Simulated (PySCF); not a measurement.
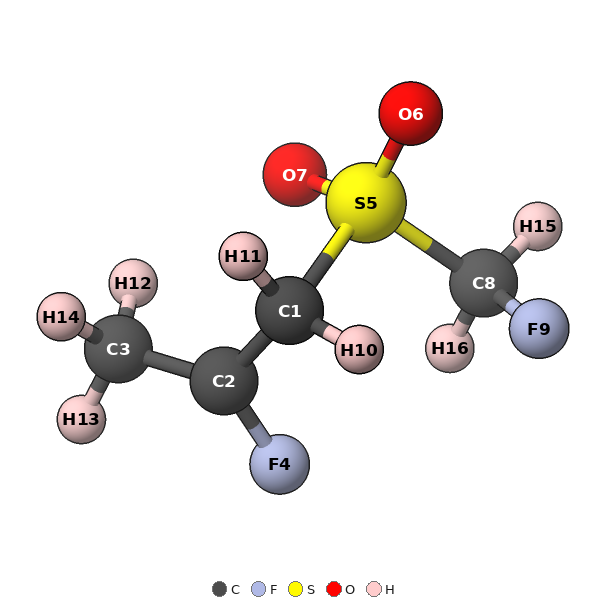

State: neutral, doublet. Computed geometry: GFN2-xTB optimisation. No frequency run is at hand to confirm it as a minimum. Level of theory: UKS B3LYP, pcH-1 on C F H O S, non-relativistic (PySCF 2.14.0). Fermi-contact and spin-dipolar terms alone, no spin-orbit part.

**Which nucleus has the largest dipolar (anisotropic) hyperfine coupling?**

19F at F4: principal values −215.8, −180.5, 396.3 MHz.

List the isotropic and dipolar parts for the nuclei with the largest dipolar parts, one of each equivalent set.

```csv
atom,isotope,a_iso (MHz),dipolar part (MHz)
F4,19F,133.0,"−215.8, −180.5, 396.3"
C2,13C,135.4,"−74.5, −72.7, 147.3"
S5,33S,126.3,"−12.6, −11.8, 24.4"
O6,17O,−4.7,"−22.4, 10.7, 11.7"
F9,19F,1.7,"−8.4, −4.5, 12.8"
O7,17O,−2.8,"−10.6, 4.9, 5.7"
C1,13C,−11.1,"−9.5, 2.2, 7.3"
H14,1H,38.3,"−4.6, −4.2, 8.8"
```

Time and hardware: the PySCF run behind this (16 atoms in its input) took 2 min on one thread of Arm Neoverse V1, with a peak memory of 1.1 GiB. The host was shared with other jobs.
